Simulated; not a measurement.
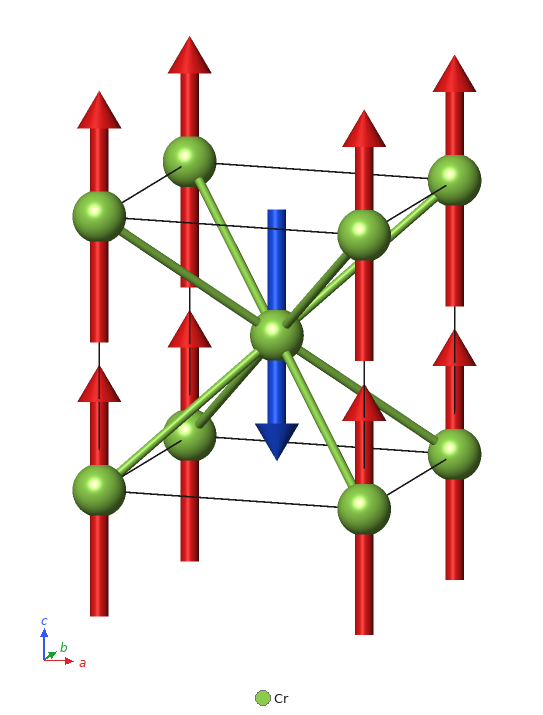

Ball-and-stick drawing of the structure, looking slightly off an axis. The frame is the cell (the run's own, in a reduced setting); atoms at its boundary are shown with their periodic copies. Arrows are the site magnetic moments above 0.25 μB; longer means larger, and red and blue are up and down (without spin-orbit coupling the axis itself is arbitrary).

This is the state reached for Cr. Setup: DFT PBE, scalar-relativistic, plane waves, PAW; wavefunction cutoff 600 eV, k-points about 0.22 Å⁻¹ apart, Gaussian smearing of 0.05 eV, collinear spins.

Characterise the magnetic order.

Antiferromagnetic (within this cell). Site moments: 1 Cr +1.1 μB and 1 Cr −1.1 μB. The net spin moment of the whole cell is 0.0 μB.

It goes back to the standard structure of this element. Earlier steps of the study may have refined or changed the cell and positions. The program was used for an electronic-structure calculation on it.

A run of the PBE single point behind this (2 atoms in its input) took 12 s on 2 threads (processor not recorded). The program was a development build.
